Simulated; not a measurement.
# CmPd3: what the fields show

```yaml
crystal:
  lattice:
    - [4.18378, 0.00000, 0.00000]
    - [0.00000, 4.18378, 0.00000]
    - [0.00000, 0.00000, 8.36757]
  atoms:
    - { symbol: Cm, position: [0.00000, 0.00000, 0.00000] }
    - { symbol: Pd, position: [0.00000, 0.50000, 0.25000] }
    - { symbol: Pd, position: [0.50000, 0.50000, 0.00000] }
    - { symbol: Pd, position: [0.50000, 0.00000, 0.25000] }
    - { symbol: Cm, position: [0.00000, 0.00000, 0.50000] }
    - { symbol: Pd, position: [0.00000, 0.50000, 0.75000] }
    - { symbol: Pd, position: [0.50000, 0.50000, 0.50000] }
    - { symbol: Pd, position: [0.50000, 0.00000, 0.75000] }
```

Space group Pm-3m (the run itself found P4/mmm); started from the AuCu3 prototype; the SCF solution may not be the lowest one; Hubbard U of 4 eV on Cm f only; spin-polarised.

Theory: DFT PBE+U, scalar-relativistic, plane waves, PAW.

The density is the valence pseudo-density of a PAW calculation; it isn't the true density close to the nuclei.

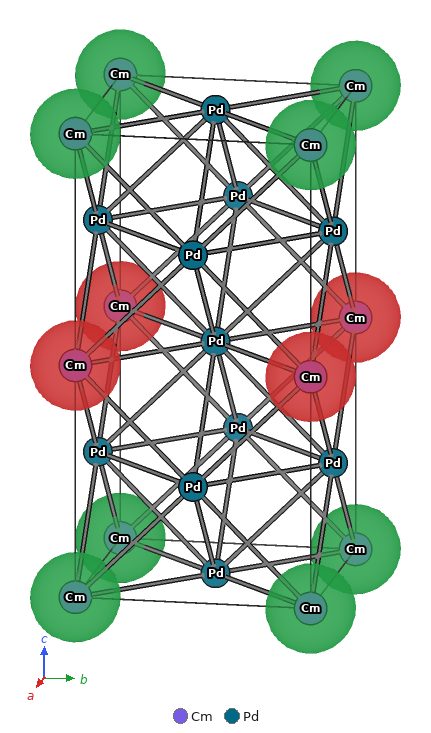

Figure 1. Isosurfaces of the spin density at +0.8 (green) and −0.8 e/Å³ (red), seen slightly off an axis. Sticks mark near contacts.

Describe the spin distribution.

Answer. The largest spin moments sit on Cm: +6.8 μB and −6.8 μB in one cell of 8 atoms: antiferromagnetic in this solution, which needn't be the ground state, with some nearest magnetic neighbours parallel and some opposed. The cell of the calculation (8 atoms) carries 0.0 μB of net spin moment.

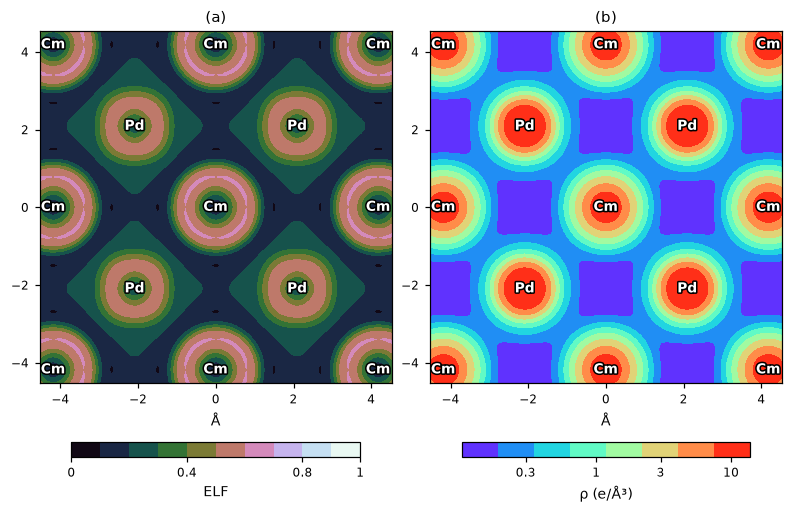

Figure 2. (a) ELF; (b) valence charge density (pseudo) on the (001) plane of the cell of the magnetic structure.

Interpret the plot.

Answer.
- The section cuts through Cm and Pd sites.
- Cm–Pd (2.96 Å): ρ is about 0.24 e/Å³ halfway; the ELF is about 0.15 at the midpoint; no localised pair shows between them.
- Between the atoms the lowest density in this plane is 0.1 e/Å³.
- The features right at Cm and Pd lie inside the PAW spheres, where the map follows smoothed inner orbitals and isn't to be read closely.

Cost: a run of the PBE+U single point behind this (8 atoms in its input) took 51 s of wall time on 2 threads (processor not recorded). Command: `dft run input.yaml --threads 2 --pin off --max-ram 2662MiB --backend cpu --events-out ev --progress --plain --runs-dir out`. The program was a development build.
